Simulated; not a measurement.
Run report: NbO$_{4}$, geometry relaxation (part 2 of 2)

The same run, continued: NbO$_{4}$ (5 atoms in the cell); DFT PBE, scalar-relativistic, plane waves, PAW, no spin polarisation; cutoff 420 eV, 10×10×1 k-mesh, Gaussian smearing of 0.1 eV. The structure was made by a generator, so it may or may not be a known phase.

Geometry of the input (Å; fractional positions):
```
3.9845  0.0000  0.0000
0.0000  3.9845  0.0000
0.0000  0.0000  32.4753
Nb 0.0000  0.0000  0.2925
O  0.0000  0.0000  0.2338
O  0.0000  0.0000  0.3513
O  0.0000  0.5000  0.2925
O  0.5000  0.0000  0.2925
```

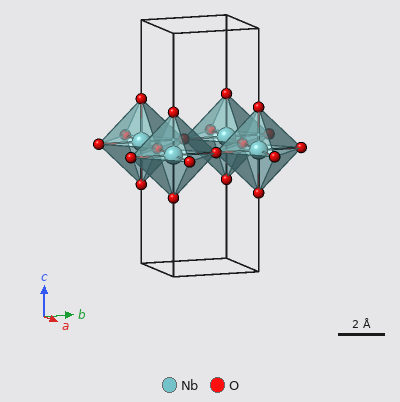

**Figure 1.** The geometry at step 3 of the log (polyhedral view of the cell of the calculation, with the vacuum cut short, seen slightly off an axis; polyhedra are completed across the faces of the cell).

```
basis re-selected at this cell: Δ(F+E_penalty+E_count) = -5.123e-4 eV, ΔP = +0.008 N/m vs the last step (what re-selecting the basis moved, of the pressure what is left beyond the Pulay correction that the steps carried, after the strain that the cell walked since its last selection, with what the two solves' SCF thresholds leave and, on support functions, any second-order correction that the steps lacked; it is no measure of the basis error at this ecutwfc). This SCF's stress stands 2.71e-3 N/m from its target on what of the cell is left free (relax.cell.stress_2d_tol is 2.00e-2 N/m) and its largest allowed force component is 5.66e-4 eV/Å (relax.f_tol is 1.00e-2 eV/Å): within both
WARN: The output density's exchange-correlation potential varies sharply where the density is thin. Do not read a vacuum level from v_tot or v_xc, or from such a field of the output density. On a cell that repeats whose density bears no net charge and no dipole along the vacuum's axis use v_es (v_loc + v_h of the components); under efield.dipole_correction with no amplitude use v_es + v_field, which holds any external_charges[].barrier, or the levels of the report's work_function block, which leave it out; under a non-zero efield.amplitude the vacuum is tilted and has no level; on a cell that repeats and bears such a dipole with no correction it is tilted too, and efield.dipole_correction with no amplitude gives each side of its ramp a level where efield: is served; in a cell that repeats whose density bears a net charge (total_charge, or a fill off its count) it is curved and has none; of a slab under crystal.periodic whose density bears no net charge use v_es, which has a level on each side, short of where the two are joined; of another it falls or rises all the way out and has none; of a slab beside external_charges read slab_vacuum_level instead, which it has where they leave it neutral. The grid or the basis barely resolves most such structure, and the values can differ between equally converged runs; as a rule a tighter scf.convergence.dr2_threshold does not remove it. Where the density itself ripples (under the LDA too) a higher basis.ecutwfc lessens it. The files hold the spikes' plane waves up to the density's cutoff. Files: v_tot_of_output_density and the like, and their columns of v_z.tsv (output.write_potential); v_xc_of_output_density and the like, and their columns of v_comp_z.tsv (output.write_potential_components). Measured: with its Gaussian average of σ = 0.25 Å subtracted twice, the exchange-correlation potential is over 0.1 eV at 260 of the grid points where the equally averaged density (valence and model cores) is under 1e-3 e/Å³, and 0.487 eV at the most among them, at an averaged density of 5.3e-4 e/Å³. The input density's (outcome.potential() and, of a run that writes arrays, v_tot and v_xc) is over 0.1 eV, so measured, at 268 points of its own thin density, 0.488 eV at the most. See output.write_potential in the manual, Limitations
SCF converged after 9 iterations
Free energy (F): -6816.214918 eV
Harris-Foulkes:  -6816.214918 eV  (|F-HF|=1.80e-9)
Internal energy: -6816.159894 eV  (E = F + TS)
E sigma→0 (E₀):  -6816.187406 eV
Entropy (-TS):   -0.055025 eV (-11.005 meV/atom)
Fermi energy:    -9.109705 eV
--- Per-component energies (eV) ---
  E_band       = -788.878643
  E_kinetic    = 1076.586235
  E_local      = -56049.991810  (includes V_loc(G=0)·N_el)
  E_nonlocal   = 307.864347
  E_hartree    = 27349.785242
  E_xc         = -463.299625
  E_vxc        = -579.183068  (∫ρ·V_xc dr)
  E_paw        = -3700.153584  (= ΣΔE_a)
  E_vpaw       = -243.733945  (= ΣTr[D̂ρ^β])
  E_aug_tail   = 0.009279  (compensation charges beyond the density's cutoff)
  E_ewald      = 24663.040021
  E_smearing   = -0.055025  (= −TS)
  E_closure    = -0.000000  (closes the sum)
  Σ components = -6816.214918   (vs F -6816.214918, Δ=0.00e0)
--- Forces (eV/Å), atoms counted from 1 ---
  atom   1  Nb     0.00000000    -0.00000000     0.00000000
  atom   2  O     -0.00000000     0.00000000    -0.00056599
  atom   3  O     -0.00000000     0.00000000     0.00056599
  atom   4  O     -0.00000000     0.00000000     0.00000000
  atom   5  O     -0.00000000    -0.00000000     0.00000000
  max |Σ_I F_I| component: 8.82e-23 eV/Å
--- 2D stress c σ (N/m, compression-positive) ---
        0.002711       0.000000       0.000000
        0.000000       0.002711       0.000000
        0.000000       0.000000       0.000000
  P = ½ c Tr σ = 0.0027 N/m
--- Band table (eV; the first three rows and the last of 21) ---
  k-point 0: bands = ["-63.0502", "-39.4048", "-39.1745", "-39.1745", "-26.0097", "-25.7449", "-25.0363", "-23.9670", "-11.5950", "-10.8829", "-10.8829", "-10.7671", "-10.4954", "-10.4954", "-10.0544", "-9.7054", "-9.7054", "-9.2051", "-9.2051", "-9.1413", "-6.4197", "-4.5077", "-4.5077", "-2.8985"]
  k-point 1: bands = ["-63.0499", "-39.4043", "-39.1894", "-39.1740", "-25.9638", "-25.6928", "-25.0346", "-23.9653", "-11.6288", "-11.1280", "-11.0999", "-10.8961", "-10.4920", "-10.4439", "-9.8664", "-9.8497", "-9.7675", "-9.2654", "-9.2050", "-9.1309", "-6.1684", "-4.5051", "-4.4195", "-2.6113"]
  k-point 2: bands = ["-63.0494", "-39.4030", "-39.2282", "-39.1728", "-25.9035", "-25.4875", "-25.0299", "-23.9608", "-12.0372", "-11.6227", "-11.4390", "-10.9444", "-10.4830", "-10.4244", "-10.1434", "-10.1255", "-9.3812", "-9.3568", "-9.2021", "-9.0858", "-5.5732", "-4.4982", "-4.1622", "-2.1227"]
  k-point 20: bands = ["-63.0457", "-39.3944", "-39.3216", "-39.3216", "-25.0188", "-24.7215", "-24.7215", "-23.9320", "-14.1490", "-13.6480", "-12.8193", "-12.3122", "-12.3122", "-11.3475", "-9.5883", "-9.5883", "-9.1899", "-8.8752", "-8.7636", "-8.7636", "-3.2725", "-3.2725", "-2.9876", "1.8038"]
--- Relaxed structure (3 steps of the walk, 3 accepted, 1 SCFs on fresh bases) ---
  F+E_penalty+E_count = -6816.21491843 eV   max|allowed force component| = 5.660e-4 eV/Å   (the final SCF, on the basis selected at the relaxed cell)
  cell:  # Å, volume = 516.4468 Å³
    - [3.9878288736985232, 0.0, 0.0]
    - [0.0, 3.9878288736985232, 0.0]
    - [0.0, 0.0, 32.47525712]
  atoms:
    - { symbol: Nb, position: [2.2657493385672263e-37, 4.24828000981355e-38, 0.29253040138] }
    - { symbol: O, position: [1.0290278245992821e-36, 4.24828000981355e-38, 0.2340248773187768] }
    - { symbol: O, position: [1.0290278245992821e-36, 4.24828000981355e-38, 0.35103592544122325] }
    - { symbol: O, position: [-2.5584086281321598e-36, 0.49999999999999994, 0.29253040138] }
    - { symbol: O, position: [0.49999999999999994, 2.076936893686624e-37, 0.29253040138] }
```

## Trajectory as extended XYZ (Å, eV, eV/Å), 4 frames, from step=1 to step=4
```
5
Lattice="3.9845 0.0000 0.0000 0.0000 3.9845 0.0000 0.0000 0.0000 32.4753" Properties=species:S:1:pos:R:3:forces:R:3 step=1 energy=-6816.21363
Nb    0.0000    0.0000    9.5000    0.0000   0.0000   0.0000
O     0.0000    0.0000    7.5916    0.0000   0.0000   0.1496
O     0.0000    0.0000   11.4084    0.0000   0.0000  -0.1496
O     0.0000    1.9922    9.5000    0.0000   0.0000   0.0000
O     1.9922    0.0000    9.5000    0.0000   0.0000   0.0000
5
Lattice="3.9855 0.0000 0.0000 0.0000 3.9855 0.0000 0.0000 0.0000 32.4753" Properties=species:S:1:pos:R:3:forces:R:3 step=2 energy=-6816.21455
Nb    0.0000    0.0000    9.5000    0.0000   0.0000   0.0000
O     0.0000    0.0000    7.5967    0.0000   0.0000   0.0569
O     0.0000    0.0000   11.4033    0.0000   0.0000  -0.0569
O     0.0000    1.9927    9.5000    0.0000   0.0000   0.0000
O     1.9927    0.0000    9.5000    0.0000   0.0000   0.0000
5
Lattice="3.9878 0.0000 0.0000 0.0000 3.9878 0.0000 0.0000 0.0000 32.4753" Properties=species:S:1:pos:R:3:forces:R:3 step=3 energy=-6816.21441
Nb    0.0000    0.0000    9.5000    0.0000   0.0000   0.0000
O     0.0000    0.0000    7.6000    0.0000   0.0000  -0.0005
O     0.0000    0.0000   11.4000    0.0000   0.0000   0.0005
O     0.0000    1.9939    9.5000    0.0000   0.0000   0.0000
O     1.9939    0.0000    9.5000    0.0000   0.0000   0.0000
5
Lattice="3.9878 0.0000 0.0000 0.0000 3.9878 0.0000 0.0000 0.0000 32.4753" Properties=species:S:1:pos:R:3:forces:R:3 step=4 energy=-6816.21492
Nb    0.0000    0.0000    9.5000    0.0000   0.0000   0.0000
O     0.0000    0.0000    7.6000    0.0000   0.0000  -0.0006
O     0.0000    0.0000   11.4000    0.0000   0.0000   0.0006
O     0.0000    1.9939    9.5000    0.0000   0.0000   0.0000
O     1.9939    0.0000    9.5000    0.0000   0.0000   0.0000
```

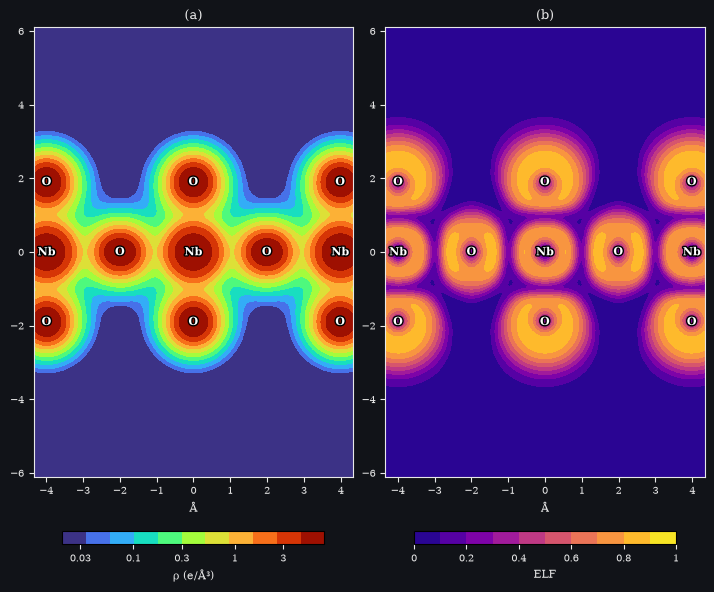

**Figure 2.** (a) valence pseudo-density; (b) electron localisation function on the (100) plane of the calculation cell, a cut from vacuum to vacuum. Atoms in the plane: Nb and O. Nb–O (1.90 Å): ρ is about 1.1 e/Å³ halfway; the ELF peaks at about 0.80 in the valence shell of O, 0.5 Å from its nucleus, and drops to about 0.25 between the two atoms; a polar contact without a shared pair, in a metal. Nb–O (1.99 Å): ρ is about 0.85 e/Å³ halfway; the ELF peaks at about 0.85 in the valence shell of O, 0.6 Å from its nucleus, and drops to about 0.20 between the two atoms (no shared pair; the contact is polar). The density dies away to nearly zero in the vacuum. The strong features right at Nb lie inside the PAW spheres (semicore, d or f shells) and say nothing about bonding. The fields are those of the smooth PAW valence density.

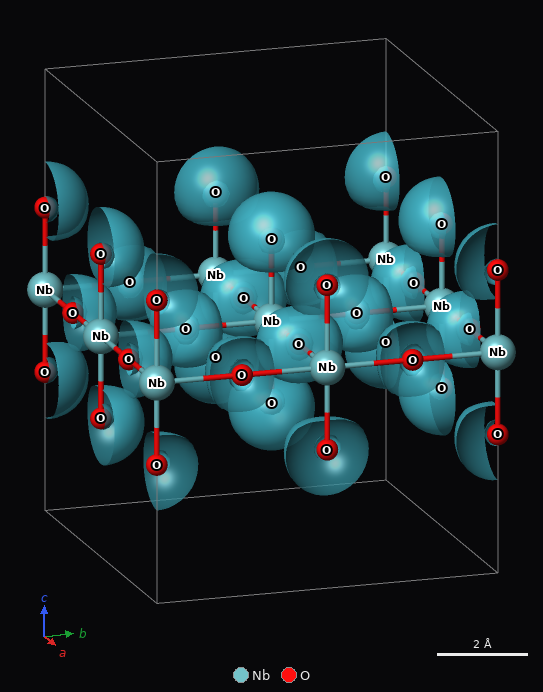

**Figure 3.** Isosurface of the ELF at 0.65 (cyan), seen slightly off an axis. Only the valence region is drawn (cores and ρ < 0.01 e/Å³ removed). Sticks mark near contacts. Counts are for one cell; the picture repeats the cell along the surface. Profiles from the grid: Nb–O (1.90 Å): the ELF peaks at about 0.80 in the valence shell of O, 0.5 Å from its nucleus, and drops to about 0.25 between the two atoms (a polar contact without a shared pair, in a metal). Nb–O (1.99 Å): the ELF peaks at about 0.85 in the valence shell of O, 0.6 Å from its nucleus, and drops to about 0.20 between the two atoms (no shared pair; the contact is polar).

## Summary

```tsv
quantity	value
outcome	converged
electrons treated	37
free energy	−6816.2149 eV
Fermi energy	−9.110 eV
gap on the k-point mesh	none (metallic)
final volume	516.45 Å³
largest force (length of the vector) at the end	0.001 eV/Å
wall time	47 s
peak memory	0.72 GiB
```

## Notes

Warnings of the run: the exchange-correlation potential is rough where the density is thin. The cell holds an odd number of electrons but the run has no spin polarisation.

Hardware used: one thread of Intel Xeon 6975P-C (Granite Rapids). The host was shared with other jobs. The program was a development build.
